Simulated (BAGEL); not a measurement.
# HF/def2-SVPD (density fitting with qzvpp-jkfit) run of C2H4BCl (SMILES C=CBCl)

What is the vertical electron affinity of C2H4BCl at HF/def2-SVPD (density fitting with qzvpp-jkfit)? 

The calculation is run with BAGEL 1.2.2.

5 further runs of the same task are left out: 4 that didn't finish, 1 set aside as unsound or not needed. Runs told in other sessions of the task aren't counted.

### 1 The system as given

The species is C2H4BCl (8 atoms), meant as a singlet with charge 0. SMILES: `C=CBCl`. The shape is that of a PBE0-D4/def2-TZVP optimisation. This is one conformer, not always the lowest.

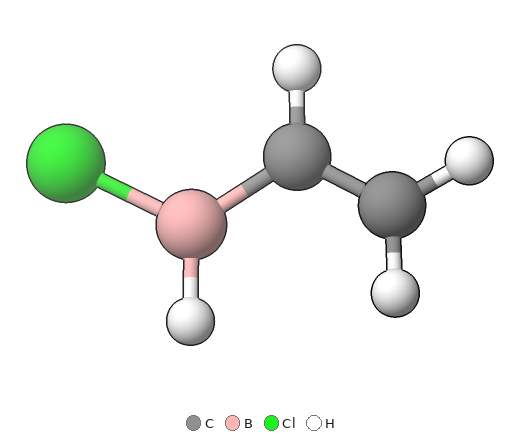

Viewed from a chosen angle; carbon grey, boron pink, chlorine green, hydrogen white.

### 2 The energy at HF/def2-SVPD (density fitting with qzvpp-jkfit)

input.json reads:

```json
{ "bagel": [

{
  "title": "molecule",
  "basis": "def2-svpd.json",
  "df_basis": "qzvpp-jkfit",
  "angstrom": true,
  "geometry": [
    { "atom": "C", "xyz": [       0.357400,       1.219900,      -0.260000 ] },
    { "atom": "C", "xyz": [       0.353800,       0.057700,       0.401100 ] },
    { "atom": "B", "xyz": [      -0.528600,      -1.094400,      -0.086400 ] },
    { "atom": "Cl", "xyz": [      -0.555100,      -2.627600,       0.756600 ] },
    { "atom": "H", "xyz": [      -0.259700,       1.360400,      -1.142800 ] },
    { "atom": "H", "xyz": [       0.965100,       2.067000,       0.044900 ] },
    { "atom": "H", "xyz": [       0.984000,      -0.048700,       1.281300 ] },
    { "atom": "H", "xyz": [      -1.225000,      -0.991500,      -1.050400 ] }
  ]
},

{ "title": "hf", "charge": 0 },

{ "title": "print", "file": "orbitals.molden", "orbitals": true }

]}
```

The basis set def2-SVPD is read from a file made from the Basis Set Exchange's data (not shown).

Launch:

```console
$ BAGEL_NUM_THREADS=1 BAGEL input.json > input.out
```

Standard output:

```text
* using 1 threads per process

  ===============================================================
  ===============================================================

  *** Geometry ***

  { "atom" : "C", "xyz" : [      0.675388,      2.305277,     -0.491329 ] },
  { "atom" : "C", "xyz" : [      0.668585,      0.109037,      0.757969 ] },
  { "atom" : "B", "xyz" : [     -0.998909,     -2.068116,     -0.163272 ] },
  { "atom" : "Cl", "xyz" : [     -1.048987,     -4.965444,      1.429767 ] },
  { "atom" : "H", "xyz" : [     -0.490762,      2.570783,     -2.159579 ] },
  { "atom" : "H", "xyz" : [      1.823775,      3.906064,      0.084849 ] },
  { "atom" : "H", "xyz" : [      1.859491,     -0.092030,      2.421306 ] },
  { "atom" : "H", "xyz" : [     -2.314915,     -1.873663,     -1.984968 ] },

  Number of auxiliary basis functions:      425

  Since a DF basis is specified, we compute 2- and 3-index integrals:
    o Being stored without compression. Storage requirement is 0.048 GB

  Number of basis functions:      119
  Number of electrons      :       38

    * METHOD: MOLECULE                             0.23

  *** RHF ***

  === Nuclear Repulsion ===
   121.1872739202

      * DIIS with orbital gradients will be used.

  === RHF iteration (def2-svpd.json) ===
      0       -561.94895814          0.01076215           0.09
      1       -562.04696514          0.00451676           0.09
      2       -562.05801283          0.00113260           0.09
      3       -562.05917035          0.00024165           0.09
      4       -562.05921545          0.00007414           0.09
      5       -562.05922068          0.00002085           0.09
      6       -562.05922131          0.00000783           0.09
      7       -562.05922142          0.00000200           0.09
      8       -562.05922143          0.00000051           0.09
      9       -562.05922143          0.00000021           0.08
     10       -562.05922143          0.00000007           0.09
     11       -562.05922143          0.00000003           0.09
     12       -562.05922143          0.00000001           0.09
     13       -562.05922143          0.00000000           0.09
    * SCF iteration converged.

    * Permanent dipole moment:
           (   -0.211145,    -0.865544,     0.221079) a.u.

    * METHOD: HF                                   1.45

    * METHOD: PRINT                                0.03

  ===============================================================
```

Run time: 1.9 s. Hardware: 1 thread of Arm Neoverse V1, shared host; peak memory 0.14 GiB.

### 3 The doublet anion

input.json reads:

```json
{ "bagel" : [

{
  "title" : "molecule",
  "basis" : "def2-svpd.json",
  "df_basis" : "qzvpp-jkfit",
  "angstrom" : "true",
  "geometry" : [
    { "atom" : "C", "xyz" : [    0.357400,    1.219900,   -0.260000 ] },
    { "atom" : "C", "xyz" : [    0.353800,    0.057700,    0.401100 ] },
    { "atom" : "B", "xyz" : [   -0.528600,   -1.094400,   -0.086400 ] },
    { "atom" : "Cl", "xyz" : [   -0.555100,   -2.627600,    0.756600 ] },
    { "atom" : "H", "xyz" : [   -0.259700,    1.360400,   -1.142800 ] },
    { "atom" : "H", "xyz" : [    0.965100,    2.067000,    0.044900 ] },
    { "atom" : "H", "xyz" : [    0.984000,   -0.048700,    1.281300 ] },
    { "atom" : "H", "xyz" : [   -1.225000,   -0.991500,   -1.050400 ] }
  ]
},
{ "title" : "uhf", "charge" : -1, "nopen" : 1 },
{ "title" : "print", "file" : "orbitals.molden", "orbitals" : "true" }

]}
```

The basis set def2-SVPD is read from a file made from the Basis Set Exchange's data (not shown).

Launch:

```console
$ BAGEL_NUM_THREADS=1 BAGEL input.json > input.out
```

Standard output:

```text
* using 1 threads per process

  ===============================================================
  ===============================================================

  *** Geometry ***

  { "atom" : "C", "xyz" : [      0.675388,      2.305277,     -0.491329 ] },
  { "atom" : "C", "xyz" : [      0.668585,      0.109037,      0.757969 ] },
  { "atom" : "B", "xyz" : [     -0.998909,     -2.068116,     -0.163272 ] },
  { "atom" : "Cl", "xyz" : [     -1.048987,     -4.965444,      1.429767 ] },
  { "atom" : "H", "xyz" : [     -0.490762,      2.570783,     -2.159579 ] },
  { "atom" : "H", "xyz" : [      1.823775,      3.906064,      0.084849 ] },
  { "atom" : "H", "xyz" : [      1.859491,     -0.092030,      2.421306 ] },
  { "atom" : "H", "xyz" : [     -2.314915,     -1.873663,     -1.984968 ] },

  Number of auxiliary basis functions:      425

  Since a DF basis is specified, we compute 2- and 3-index integrals:
    o Being stored without compression. Storage requirement is 0.048 GB

  Number of basis functions:      119
  Number of electrons      :       38

    * METHOD: MOLECULE                             0.23

  *** Open-shell HF ***

  === Nuclear Repulsion ===
   121.1872739202

      * DIIS with orbital gradients will be used.

  === UHF iteration (def2-svpd.json) ===
      0       -561.82740798          0.03188659           0.18
      1       -561.98760682          0.01838445           0.18
      2       -562.02096384          0.00893676           0.19
      3       -562.03327926          0.00132335           0.18
      4       -562.03493360          0.00054767           0.18
      5       -562.03566699          0.00043567           0.19
      6       -562.03673443          0.00019557           0.19
      7       -562.03690094          0.00007945           0.18
      8       -562.03691015          0.00003731           0.18
      9       -562.03691153          0.00001605           0.18
     10       -562.03691183          0.00000735           0.18
     11       -562.03691191          0.00000465           0.18
     12       -562.03691196          0.00000249           0.18
     13       -562.03691200          0.00000168           0.18
     14       -562.03691202          0.00000132           0.18
     15       -562.03691204          0.00000079           0.18
     16       -562.03691204          0.00000028           0.18
     17       -562.03691204          0.00000012           0.18
     18       -562.03691204          0.00000006           0.18
     19       -562.03691204          0.00000002           0.18
     20       -562.03691204          0.00000002           0.18
     21       -562.03691204          0.00000001           0.18
     22       -562.03691204          0.00000001           0.18
    * SCF iteration converged.

    * S^2 (UHF) is 0.8556

    * Permanent dipole moment:
           (   -0.208493,     0.133630,    -0.347283) a.u.

    * METHOD: UHF                                  4.42

    * METHOD: PRINT                                0.03

  ===============================================================
```

It took 5.1 s on 1 thread of Arm Neoverse V1, shared host; peak memory 0.14 GiB.

### 4 Results

At HF/def2-SVPD (density fitting with qzvpp-jkfit):

| quantity | value |
| --- | --- |
| singlet C2H4BCl: total energy | -562.05922 Eh |
| singlet C2H4BCl: dipole moment | 2.33 D |
| singlet C2H4BCl: HOMO energy | -10.88 eV |
| singlet C2H4BCl: LUMO energy | 1.63 eV |
| singlet C2H4BCl: HOMO–LUMO gap | 12.51 eV |
| doublet anion: total energy | -562.03691 Eh |
| doublet anion: ⟨S²⟩ | 0.856 |
| vertical electron affinity (to the doublet anion) | -0.607 eV |

**Reading.** The anion lies 0.61 eV (58.6 kJ/mol) above the neutral: the electron isn't bound at this level, and such a value depends on the basis. Hartree–Fock misses the correlation that binds many anions. ⟨S²⟩ (doublet anion) is 0.86 where a pure doublet has 0.75: the reference is spin-contaminated.
